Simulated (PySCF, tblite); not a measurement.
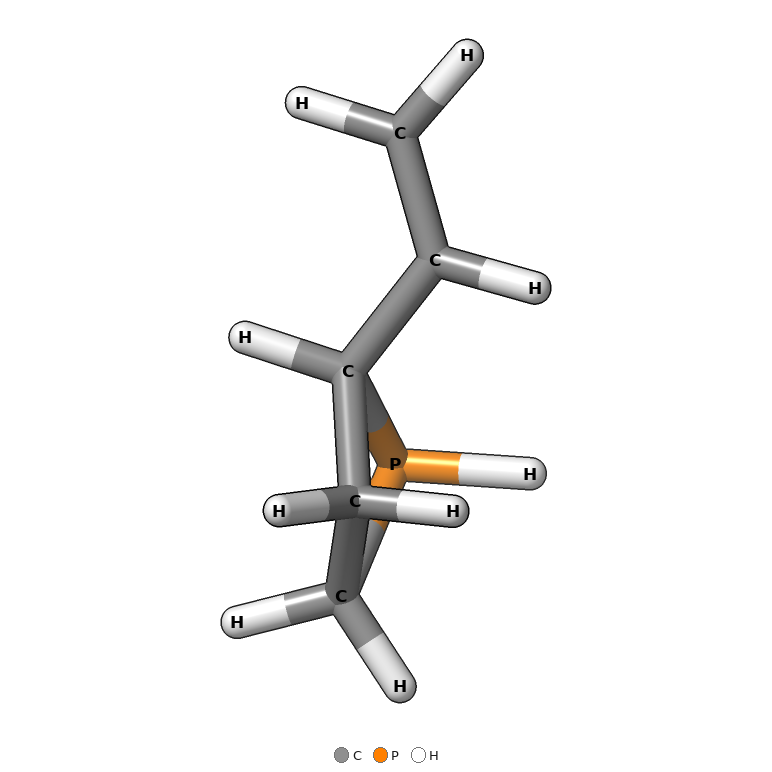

The picture shows a molecular structure as a stick model.

The geometry was computed by an optimisation with GFN2-xTB. A GFN2-xTB frequency run at this geometry shows a minimum.

> Give the formula.

C5H9P, 15 atoms: 5 carbon, 9 hydrogen and 1 phosphorus.

> Count the bonded pairs by element.

8 C–H, 4 C–C, 2 C–P, 1 P–H.

> Write the SMILES.

C=C[C@@H]1CCP1

The parts below concern this one geometry. Atoms keep their numbers from picture to picture.

**Symmetry**

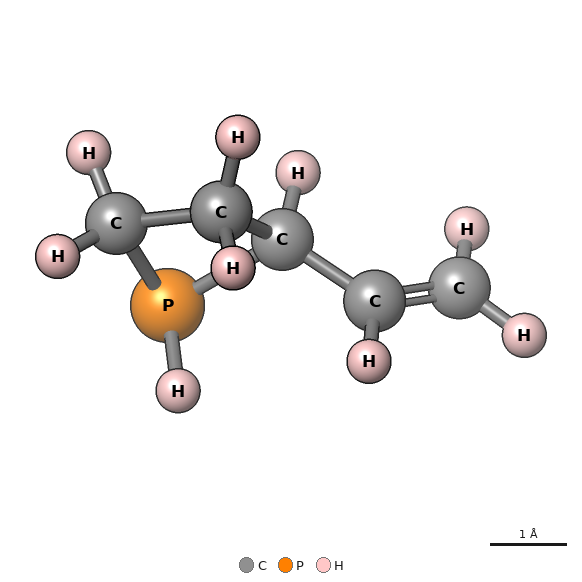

Depth is shown by fading: the farther an atom, the more it takes the colour of the background. A GFN2-xTB frequency run at this geometry shows a minimum. Masses are those of the most abundant isotopes; constants are for the rigid equilibrium geometry.

> What kind of rotor is it, and what are its rotational constants in cm⁻¹?

An asymmetric top (C1): A = 0.192, B = 0.0653, C = 0.0533 cm⁻¹. Ray's parameter κ is −0.83, nearer the prolate limit.

**Electronic properties**

A GFN2-xTB frequency run at this geometry shows a minimum. Properties computed with PBE0/pcSseg-1, gas phase (PySCF 2.14.0).

What does the calculation give?

- dipole moment: 1.28 D
- HOMO energy (Kohn–Sham orbital): −6.64 eV
- LUMO energy (Kohn–Sham orbital): −0.07 eV
- HOMO–LUMO gap: 6.57 eV

**Bond orders**

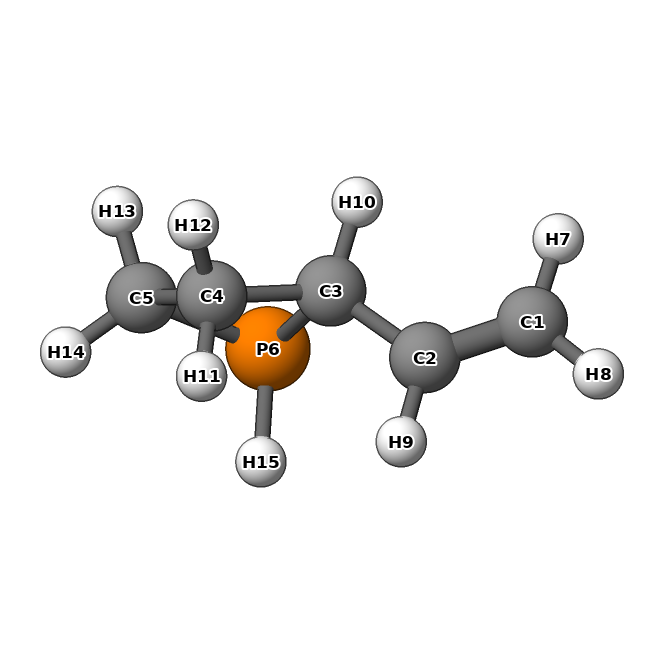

The thickness of each stick grows with its Mayer bond order. A GFN2-xTB frequency run at this geometry shows a minimum. Level of theory: PBE0/pcSseg-1 (PySCF 2.14.0).

> Which bond between heavy atoms has the highest Mayer bond order?

C1–C2, 1.97, at a length of 1.323 Å.

List the Mayer bond orders of C1–C2, C2–C3, C3–C4, C3–P6, C4–C5, C5–P6 (bonds between heavy atoms, one of each equivalent set).

| bond | Mayer order | length (Å) |
| --- | --- | --- |
| C1–C2 | 1.97 | 1.323 |
| C2–C3 | 1.00 | 1.478 |
| C3–C4 | 0.95 | 1.539 |
| C3–P6 | 0.93 | 1.905 |
| C4–C5 | 1.00 | 1.532 |
| C5–P6 | 0.98 | 1.877 |

**NMR shielding**

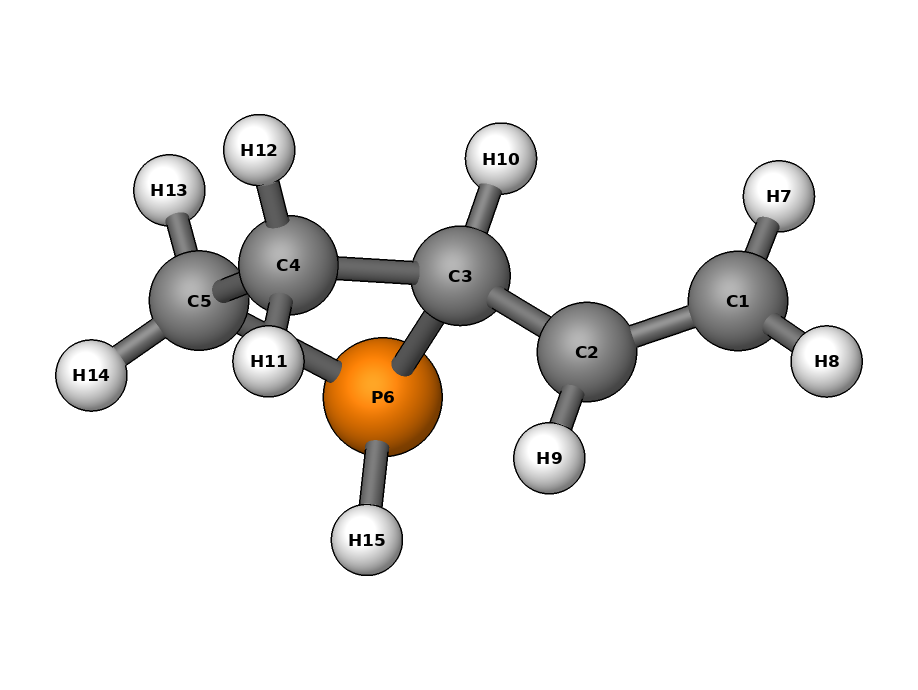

A GFN2-xTB frequency run at this geometry shows a minimum. Properties computed with GIAO PBE0/pcSseg-1 NMR shielding, non-relativistic, gas phase (PySCF 2.14.0). Principal shieldings σ11 ≤ σ22 ≤ σ33, span Ω = σ33 − σ11, skew κ = 3(σiso − σ22)/Ω.

Give the shielding tensors of the P atoms.

```
atom    σ11    σ22    σ33   σiso      Ω      κ
  P6  197.1  402.5  466.0  355.2  268.8  −0.53
```

Shieldings and span in ppm.

The geometry is semi-empirical. Around P such bond lengths and angles can be off by a tenth of an ångström or more and by several degrees, and values that hang on the shape move with them.

Cost: one of the runs behind this, the PBE0/pcSseg-1 NMR shielding run (15 atoms in its input), took 44 s of wall time on one thread (processor not recorded).
